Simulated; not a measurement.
## Single-point calculation, with input and output: O

The run: single-point calculation of O (2 atoms in the cell). Method and program: DFT, LDA, all-electron LAPW, scalar-relativistic, spin-polarised.

Figures and captions count atoms from 1; the log counts them from 0 in places.

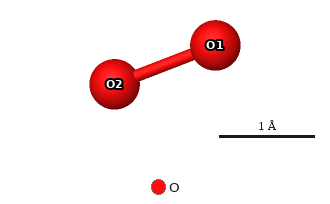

*The input geometry (ball-and-stick view of the molecule without its box, seen at an oblique angle; atoms are numbered from 1 in the order of the input).*

Input file
```yaml
crystal:
  lattice:
    - [9.0, 0.0, 0.0]
    - [0.0, 9.2, 0.0]
    - [0.0, 0.0, 10.2]
  atoms:
    - { symbol: O, position: [0.5, 0.5, 0.4411814608], spin: 1.0 }
    - { symbol: O, position: [0.5, 0.5, 0.5588185392], spin: 1.0 }
magnetization:
  spin_polarized: true
kpoints:
  mp_grid: { grid: [1, 1, 1] }
scf:
  occupations: { method: fermi_dirac, width: 0.01 }
hamiltonian:
  xc: lda
  pseudopotentials: { kind: all_electron, lapw: { basis_error: 0.0005 } }
output:
  forces: true
  stress: true
  eigenvalues: true
```

Launch command:
```bash
dft run input.yaml --threads 4 --pin off --max-ram 10240MiB --backend cpu --events-out ev --progress --plain --runs-dir out
```

Output
```
LAPW: plane waves up to 16.015 Å⁻¹, error target 5.0e-4 eV per atom; small_component_spin mean_spin; O in spheres of 0.600 Å, 8 of its electrons in bands, Dirac shells [] (how accurate: hamiltonian.pseudopotentials.lapw.basis_error, Limitations)
Engine: dft, aarch64-unknown-linux-gnu
Pseudopotentials: kind: all_electron
Pseudopotential: O, LAPW, valence charge 8, lapw/all_electron/scalar/gaussian/O, Koelling and Harmon's equation, gaussian nucleus
Functional definition: SPW92
  exchange = slater_x
  correlation = pw_c
Crystal: 2 atoms, lattice volume = 844.560 Å³
Basis set: ecut = 977.1879919657429 eV, 58553 PW (Γ), exchange–correlation at level 2
Bands: 13, of which v1, the nominal top of the filled ones, is band 8 counted from 1 (7 counted from 0)
Symmetry: 8 space group operations
Space group: Pmmm (ITA 47), of the structure as read, at distance tolerance 9.5e-5 Å
Magnetic group: BNS 47.249 (UNI 347), of the structure as read, at distance tolerance 9.5e-5 Å
k-points: 1
Non-local potential: O, projectors of the file, none
Initial density: superposition of atomic densities (neutral atoms: chi_scale 0, normalization atom)
Starting moments: Σ|m| = 2 μB on 2 of 2 sites
Initial wavefunctions: plane waves of lowest kinetic energy (no species holds an atomic orbital)
Functional: x = slater, c = lda
iter 1 solved again at ethr=2.96e-3 eV; its pass at ethr=1.00e-1 eV (dr2=4.74e-1 eV) is discarded
SCF iter   1: F=—  HF=-4066.682275 eV  |F-HF|=—  |Δ(HF+E_count)|=         —  Δρ=1.05e-2 (↑1.05e-2 ↓5.93e-3)  dr2=4.64e-1  dr2_m=3.62e-1  M=2.000 μB ∫|m|=2.009 μB  β_m=1.00  ethr=2.96e-3  ⟨swp⟩=3.5  Hψ=172  notcnv=0
preconditioner: auto → Resta (q_TF=auto, 1.409 Å⁻¹)  ε∞=1.1  [insulator: Δε(μ)=1.499 eV  Ē_g=13.158 eV  σ=0.010 eV  W_gap=1.00  n_scr=36 (ndim 8)  ℏωp=4.0 eV  f_vac=0.922  D(μ)=0.00/eV (n_scr^D=0)  ε∞_Penn≈1.1  vacuum switching on, ρ_ref=1.3e-2 e/Å³]
spin=Collinear: Resta preconditioning applied to the charge; magnetization (m = ρ↑ − ρ↓) channel mixes plain (no charge-response kernel on spin).
SCF iter   2: F=—  HF=-4066.742005 eV  |F-HF|=—  |Δ(HF+E_count)|=   5.97e-2  Δρ=3.17e-3 (↑3.17e-3 ↓2.67e-3)  dr2=1.36e-1  dr2_m=2.83e-3  M=2.000 μB ∫|m|=2.030 μB  β_m=1.00  ethr=2.90e-3  ⟨swp⟩=3.0  Hψ=71  notcnv=0
spin-set hold released at iteration 2 (site moments show no strong build): the magnetisation degrees of freedom join the quasi-Newton model from the next iteration; the mixer history was kept
iter 3 solved again at ethr=1.84e-5 eV; its pass at ethr=8.48e-4 eV (dr2=2.95e-3 eV) is discarded
SCF iter   3: F=—  HF=-4066.672313 eV  |F-HF|=—  |Δ(HF+E_count)|=   6.97e-2  Δρ=6.31e-4 (↑6.31e-4 ↓6.17e-4)  dr2=2.93e-3  dr2_m=8.89e-5  M=2.000 μB ∫|m|=2.032 μB  β_m=0.30  ethr=1.84e-5  ⟨swp⟩=5.0  Hψ=165  notcnv=0
SCF iter   4: F=—  HF=-4066.671447 eV  |F-HF|=—  |Δ(HF+E_count)|=         —  Δρ=4.28e-4 (↑4.28e-4 ↓3.94e-4)  dr2=1.20e-3  dr2_m=6.78e-5  M=2.000 μB ∫|m|=2.032 μB  β_m=0.54  ethr=1.83e-5  ⟨swp⟩=2.0  Hψ=63  notcnv=0
the basis was enlarged: its passes take 165.0 KiB over the memory plan, 2 of 2 planned eigensolver slots
SCF iter   5: F=—  HF=-4066.671020 eV  |F-HF|=—  |Δ(HF+E_count)|=   4.27e-4  Δρ=4.82e-5 (↑4.24e-5 ↓4.82e-5)  dr2=2.31e-5  dr2_m=1.84e-6  M=2.000 μB ∫|m|=2.032 μB  β_m=0.62  ethr=7.50e-6  ⟨swp⟩=4.0  Hψ=77  notcnv=0
SCF iter   6: F=—  HF=-4066.671021 eV  |F-HF|=—  |Δ(HF+E_count)|=   3.91e-7  Δρ=8.38e-6 (↑8.38e-6 ↓7.46e-6)  dr2=9.06e-7  dr2_m=1.18e-7  M=2.000 μB ∫|m|=2.032 μB  β_m=0.67  ethr=1.45e-7  ⟨swp⟩=3.0  Hψ=77  notcnv=0
SCF iter   7: F=—  HF=-4066.671021 eV  |F-HF|=—  |Δ(HF+E_count)|=   4.85e-8  Δρ=2.13e-6 (↑1.73e-6 ↓2.13e-6)  dr2=2.96e-8  dr2_m=1.49e-8  M=2.000 μB ∫|m|=2.032 μB  β_m=0.75  ethr=5.66e-9  ⟨swp⟩=3.0  Hψ=70  notcnv=0
SCF iter   8: F=-4066.671021 eV  HF=-4066.671021 eV  |F-HF|=1.11e-9  |Δ(HF+E_count)|=   2.00e-8  Δρ=4.22e-7 (↑4.22e-7 ↓2.54e-7)  dr2=4.44e-10  dr2_m=6.75e-10  M=2.000 μB ∫|m|=2.032 μB  ethr=1.85e-10  ⟨swp⟩=4.0  Hψ=77  notcnv=0
SCF 1 converged in 8 iterations: F = -4066.671021 eV  dr2 = 4.44e-10
```

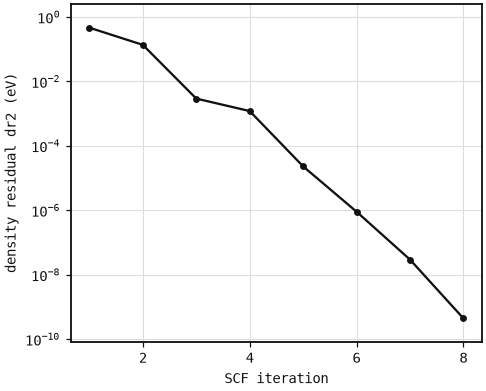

*Convergence of the self-consistent field: density residual dr2 against the SCF iteration.*

The residual falls at every step.

```
iteration 8: the least curvature of the free energy that was read at this close is 0.765 (0.971 in the run's own bands): not negative
SCF converged after 8 iterations
Magnetization: 2.0000 μB (9.0000 up, 7.0000 down)
Absolute magnetization: 2.0322 μB (∫|ρ↑−ρ↓|)
Spin contamination: 0.0038 ħ² per cell (⟨S²⟩ above its minimum at these occupations)
Per-site moments (μB) at R_I (Å): [(0.6294898291284006, 0.5999490909000608), (0.6294898291284006, 0.5999490909000608)]
Free energy (F): -4066.671021 eV
Harris-Foulkes:  -4066.671021 eV  (|F-HF|=1.11e-9)
Internal energy: -4066.671021 eV  (E = F + TS)
E sigma→0 (E₀):  -4066.671021 eV
Fermi energy:    -5.600337 eV
--- Per-component energies (eV) ---
  E_band       = -2235.197860
  E_kinetic    = 4053.425926
  E_xc         = -433.408540
  E_electrostatic = -7686.688408  (all electrons and nuclei)
  E_smearing   = -0.000000  (= −TS)
  E_closure    = 0.000000  (closes the sum)
  E_atoms      = -4055.928987  (free atoms, spherical and without spin; not in F)
  Σ components = -4066.671021   (vs F -4066.671021, Δ=0.00e0)
  Basis errors (estimates in eV, not in F): energy 2.9e-4 per atom: plane waves 2.8e-4 (1.8e-4 summed), levels above the bands 0.0e0, relativity 2.3e-8, radial functions 1.0e-5, core shells 0.0e0; eigenvalues (radial functions only) 7.2e-7; not estimated: angular momenta, meshes, grids; target (lapw.basis_error) 5.0e-4; muffin-tin radii O 0.600 Å
--- Forces (eV/Å), atoms counted from 1 ---
  atom   1  O      0.00000000     0.00000000    -0.29135783
  atom   2  O      0.00000000     0.00000000     0.29135783
  max |Σ_I F_I| component: 3.31e-24 eV/Å
--- Stress (GPa, compression-positive) ---
       -0.000001       0.000000       0.000000
        0.000000      -0.000014       0.000000
        0.000000       0.000000       0.066442
  P = ⅓ Tr σ = 0.0221 GPa (0.221 kbar)
--- Band table (eV) ---
  k-point 0 ↑: bands = ["-510.8744", "-510.8719", "-32.9297", "-20.0751", "-13.6552", "-13.5823", "-13.5823", "-6.6292", "-6.6292", "-0.1870", "1.0337", "1.2875", "1.4763"]
  k-point 0 ↓: bands = ["-510.0430", "-510.0405", "-31.6677", "-18.3765", "-12.5106", "-11.8652", "-11.8652", "-4.5715", "-4.5715", "-0.1402", "1.1364", "1.3188", "1.5326"]
```

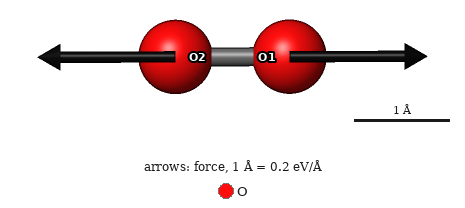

*Forces on the atoms as black arrows (ball-and-stick view of the molecule without its box, seen at a tilt; atoms are numbered from 1 in the order of the input).*

The largest act on O1, O2 (0.29 eV/Å). The geometry is not a stationary point of this energy.

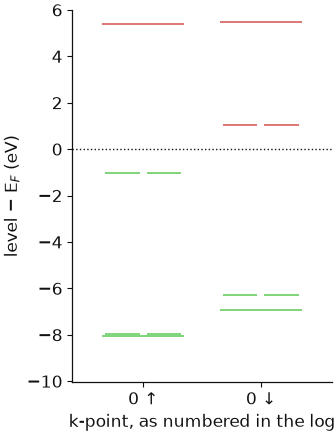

*Kohn–Sham levels near the Fermi level (dotted) at the few k-points that the log prints; levels within 0.02 eV of each other stand side by side.*

Among these points the highest filled and lowest empty levels are 2.06 eV apart, which is the gap on the mesh.

Results in brief

| quantity | value |
| --- | --- |
| outcome | converged |
| space group (tolerance 0.01 Å) | Pmmm (47) |
| electrons in bands (core shells apart) | 16 |
| free energy | −4066.6710 eV |
| Fermi energy | −5.600 eV |
| gap on the k-point mesh | 2.06 eV |
| net moment of the cell | 2.00 μB |
| integrated absolute moment | 2.03 μB |
| pressure | 0.02 GPa |
| largest force (length of the vector) | 0.291 eV/Å |
| hardware | 4 threads of Arm Neoverse V1, 24 GiB of memory available, shared host |
| wall time | 79 s (CPU time 4.8 min) |
| peak memory | 2.3 GiB |
